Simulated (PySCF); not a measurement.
# Frequency calculation of CH$_{5}$BrSi

CH$_{5}$BrSi, computed with RKS PBE0-D4/def2-TZVP, density fitting (PySCF 2.14.0).

The geometry comes from this level: PBE0-D4/def2-TZVP.

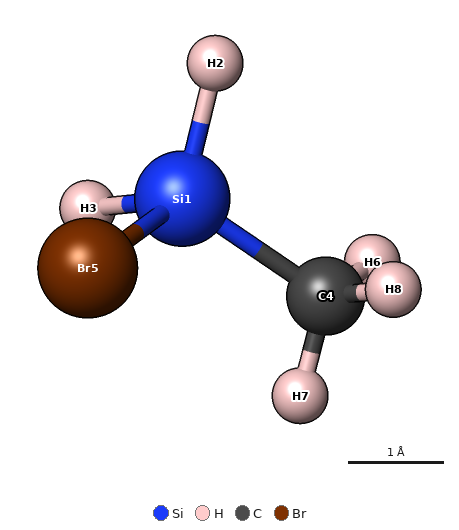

**Figure 1.** The structure (ball-and-stick view, seen at a tilt; atoms are numbered from 1 in the order of the input).

**Summary**

- outcome: converged
- total energy: −79032.0412 eV
- hardware: 4 threads of AMD EPYC, 180 GiB of memory available, shared host
- wall time: 5.9 min (CPU time 16 min)
- peak memory: 2 GiB

**Input**
```python
import json, numpy as np
from pyscf import gto, scf, dft, mp, cc
EV, BOHR = 27.211386245988, 0.529177210903
mol = gto.M(atom="""
Si -0.935205 0.289814 -0.026071
H -0.686905 -0.079660 -1.440752
H -2.385003 0.526244 0.177427
C -0.277554 -0.994744 1.144102
Br 0.099331 2.231246 0.331925
H -0.784163 -1.948728 0.972768
H -0.445379 -0.695019 2.180238
H 0.793967 -1.140253 0.994995
""", basis="def2-tzvp", charge=0, spin=0, max_memory=8670, verbose=0)
def mean_field(mol, dm=None):
    mf = dft.RKS(mol, xc="pbe0").density_fit()
    mf.conv_tol = 1e-9; mf.grids.level = 4
    mf.kernel(dm0=dm)
    if not mf.converged: mf = mf.newton().run(mf.mo_coeff, mf.mo_occ)
    assert mf.converged
    return mf
def d4(mol):
    from pyscf.dispersion.dftd4 import DFTD4Dispersion
    real = gto.M(atom=[(mol.atom_pure_symbol(i), mol.atom_coord(i)) for i in range(8)], unit='B', charge=mol.charge, spin=None, basis='def2-svp', verbose=0)
    r = DFTD4Dispersion(real, xc="pbe0", atm=True).get_dispersion(grad=True); return r["energy"], r["gradient"]
def energy_and_gradient(mol, dm=None):
    mf = mean_field(mol, dm); e, g = d4(mol)
    return mf, (mf.e_tot + e) * EV, (mf.nuc_grad_method().kernel()[:8] + g) * EV / BOHR
out = {}
from pyscf.hessian import thermo
mf = mean_field(mol); n = mol.natm; h = mf.Hessian().kernel(); x0 = mol.atom_coords()
for i in range(n):
    for a in range(3):
        g = []
        for s in (1, -1):
            x = x0.copy(); x[i, a] += s * 0.005; g.append(d4(mol.set_geom_(x, unit='B', inplace=False))[1])
        h[i, :, a, :] += (g[0] - g[1]) / 0.01
for i in range(n): h[i, i] -= h[i].sum(0)  # translational sum rule: the analytic Hessian lacks the grid's response
w = thermo.harmonic_analysis(mol, h, imaginary_freq=False)['freq_wavenumber']; r = w[w > 0] * 1.239842e-4; T = [298.15, 498.15, 698.15, 898.15]
print("Vibrations: " + " ".join(f"{a:.2f}" for a in w) + f" cm⁻¹, zero-point energy {r.sum() / 2:.6f} eV")
A = [r.sum() / 2 + 8.617333e-5 * t * np.log(1 - np.exp(-r / 8.617333e-5 / t)).sum() for t in T]
out.update(energy=(mf.e_tot + d4(mol)[0]) * EV, converged=True, hessian=(h.transpose(0, 2, 1, 3).reshape(3 * n, -1) * EV / BOHR**2).round(5).tolist(), temperatures=T, free_energy=A)
out['s2'] = mf.spin_square()[0]; out['nelec'] = mol.nelec
print(f"Total energy {out['energy']:.6f} eV, <S^2> {out['s2']:.4f}")
json.dump(out, open("out.json", "w"), default=float)
```

Command:
```bash
OMP_NUM_THREADS=4 python run.py
```

**Log**
```
Vibrations: 165.39 175.64 413.61 484.91 653.94 691.69 748.40 883.63 897.23 953.75 1277.50 1441.64 1447.95 2235.21 2242.17 3052.16 3137.34 3150.83 cm⁻¹, zero-point energy 1.491095 eV
Total energy -79032.041189 eV, <S^2> 0.0000
```

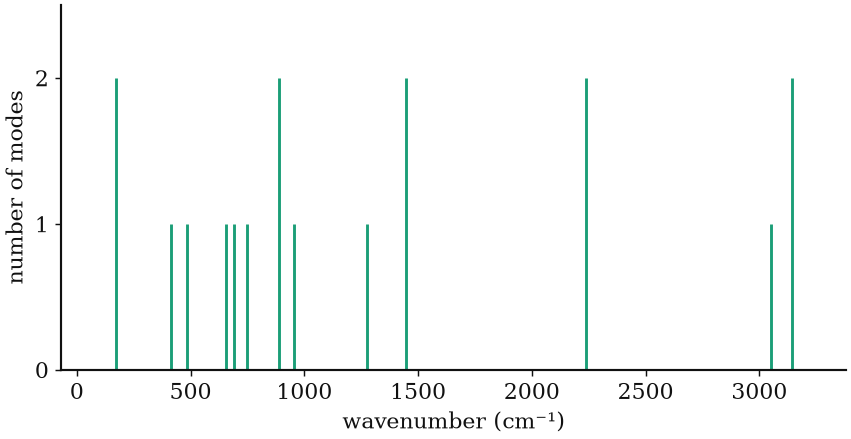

**Figure 2.** Harmonic vibrational wavenumbers from the force constants; neighbouring modes closer than 14 cm⁻¹ are counted in one stick. 18 modes from 165 to 3151 cm⁻¹, none imaginary.
